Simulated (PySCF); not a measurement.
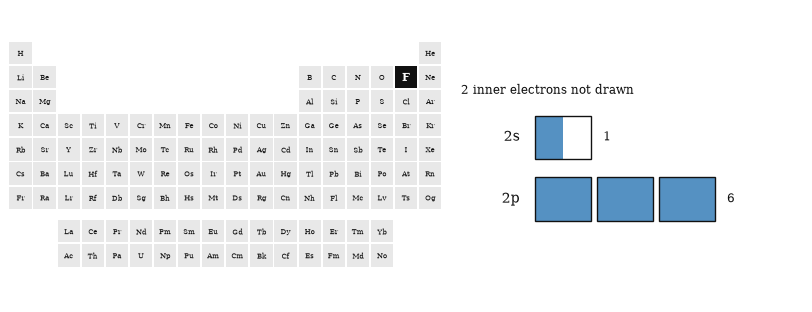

*Left, the place of fluorine in the periodic table; right, the outer shells of the nominal configuration: a box for each of the 2l + 1 orbitals, shaded by the share of the shell that is filled, with the electron count at the right.*

Run report: F, atomic calculation

System: F, configuration 1s2 2s1 2p6, multiplicity 2.
Method: unrestricted M06-L, aug-cc-pwCVDZ, non-relativistic, point nucleus (PySCF).

## The input
```python
from pyscf import gto, scf, dft, mp, cc
import basis_set_exchange as bse
mol = gto.M(atom="F 0 0 0", charge=0, spin=1, symmetry="D2h",
            basis=gto.basis.parse(bse.get_basis("aug-cc-pwCVDZ", elements=["F"], fmt="nwchem")))
mf = dft.UKS(mol, xc="M06L")
mf.irrep_nelec = {'Ag': (2, 1), 'B1u': (1, 1), 'B2u': (1, 1), 'B3u': (1, 1)}
mf.kernel()
```

The script is an equivalent of what the driver set up; the driver started from orbitals of its own, so the log can be shorter than this script's would be, and it computed the properties (radii, ⟨L²⟩, response) afterwards. It held the occupations shell by shell, which the script's counts by irreducible representation don't always enforce.

Hardware: 1 CPU thread, shared host.

## Log (extracts)
```
damping factor = 0
level_shift factor = 0
DIIS = <class 'pyscf.scf.diis.CDIIS'>
diis_start_cycle = 1
diis_space = 10
diis_damp = 0
SCF conv_tol = 1e-09
SCF conv_tol_grad = None
number electrons alpha = 5  beta = 4
XC functionals = M06L
    Y. Zhao and D. G. Truhlar.,  J. Chem. Phys. 125, 194101 (2006)
    Y. Zhao and D. G. Truhlar.,  J. Chem. Phys. 125, 194101 (2006)
    Y. Zhao and D. G. Truhlar.,  Theor. Chem. Acc. 120, 215 (2008)
cycle= 1 E= -98.9618946703536  delta_E= -0.0023  |g|= 0.0259  |ddm|= 0.104
cycle= 2 E= -98.9618987835023  delta_E= -4.11e-06  |g|= 0.0264  |ddm|= 0.0532
cycle= 3 E= -98.962097349001  delta_E= -0.000199  |g|= 0.00394  |ddm|= 0.0286
cycle= 4 E= -98.9621027210756  delta_E= -5.37e-06  |g|= 0.000305  |ddm|= 0.00633
cycle= 5 E= -98.9621027584801  delta_E= -3.74e-08  |g|= 1.53e-05  |ddm|= 0.00042
cycle= 6 E= -98.9621027585644  delta_E= -8.43e-11  |g|= 1.34e-06  |ddm|= 1.88e-05
converged SCF energy = -98.9621027585644  <S^2> = 0.75742572  2S+1 = 2.007412
```

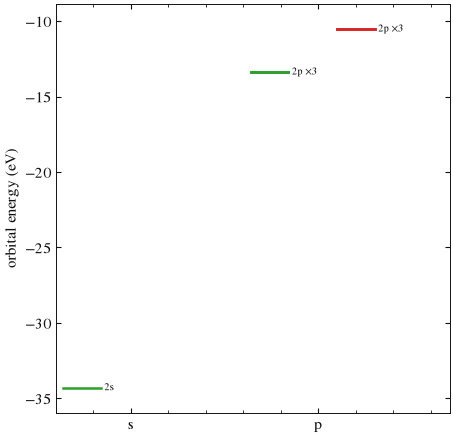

*Orbital energies of the mean field, from the top down to −34.3 eV, by angular momentum, α spin at the left of each column and β at the right; ×n counts the orbitals under one label. Empty levels that the record names by l alone aren't drawn.*

The highest filled orbital is 2p β at −10.5 eV, the lowest empty one s β at −30.1 eV.

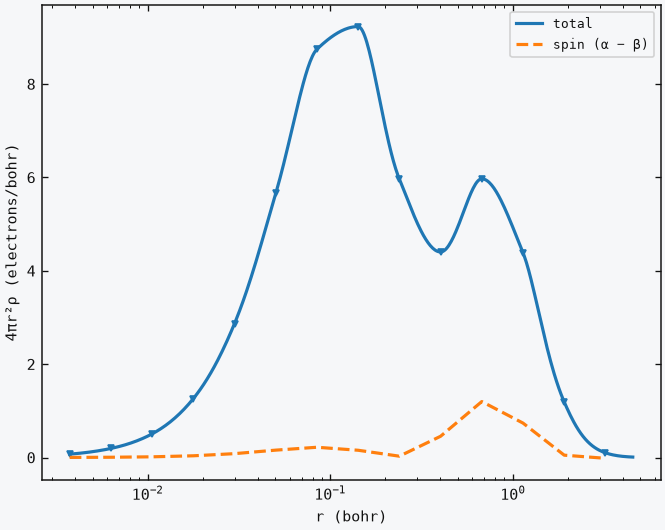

*Spherically averaged radial density 4πr²ρ of the mean field and its spin part; markers are the stored points, which are sparse, and the line is a monotone interpolation between them.*

The largest stored value is 9.23 electrons/bohr at r = 0.14 bohr. Root-mean-square radii of the shells: 1s 0.205, 2s 1.08, 2p 1.27 bohr.

## Summary

- outcome: converged
- total energy: −98.962103 hartree
- kinetic energy: 98.556208 hartree
- ⟨S²⟩: 0.757
- SCF iterations: 6
- CPU time: 1.4 s (integrals apart)

## Remarks

The driver held the occupations shell by shell, and empty s levels lie below the filled 2p. This is not the ground configuration of the species. Caveats: unstable response matrix: no polarizability.
